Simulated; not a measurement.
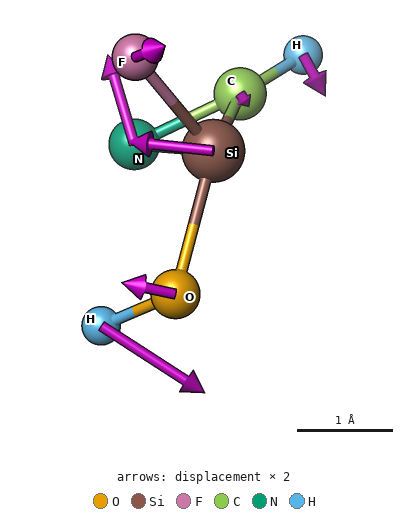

This is a relaxation of CH₂FNOSi. The starting structure is drawn; purple arrows show the displacements, magnified 2 times. The two geometries are superimposed by the best rigid fit.

Style: ball-and-stick. Shown from a free direction.

The run was meant to prepare an end point of a later path (hydrogen shift) calculation, from a guessed geometry; whether the relaxed structure still is that end point isn't judged here.

Method: RKS B3LYP/def2-SVP. (no spin polarisation; force threshold 0.02 eV/Å; at most 50 steps)

### What happened in the run?

The largest move after the best rigid fit is that of an H atom, 0.66 Å. By element the largest moves are H 0.66 Å, N 0.51 Å, Si 0.47 Å, O 0.30 Å, F 0.27 Å, C 0.09 Å. Among the contacts that change: C–N 1.235 → 1.309 Å, N–Si 1.830 → 1.759 Å, H–O 1.030 → 0.965 Å, F–Si 1.564 → 1.607 Å. Bond angles that change, for instance: O–Si–N 99.4° → 124.3°, F–Si–N 104.3° → 119.4°, Si–C–H 150.9° → 164.8°. Over 13 accepted moves (14 points after the start) the energy falls by 91.6 kJ/mol. Largest force component: 2.6 eV/Å at the start, 0.013 eV/Å at the end. The line search rejected the trial step at point 7 of the run, counted from 0.

Cost: the B3LYP/def2-SVP relaxation behind this (7 atoms in its input) took 13 s of wall time on 2 threads of AMD EPYC 9B45 (Zen 5), with a peak memory of 0.19 GiB. The command was `dft run input.yaml --threads 2 --pin off --max-ram 3072MiB --backend cpu --events-out ev --progress --plain --runs-dir out`. The host was shared, and the program was a development build.
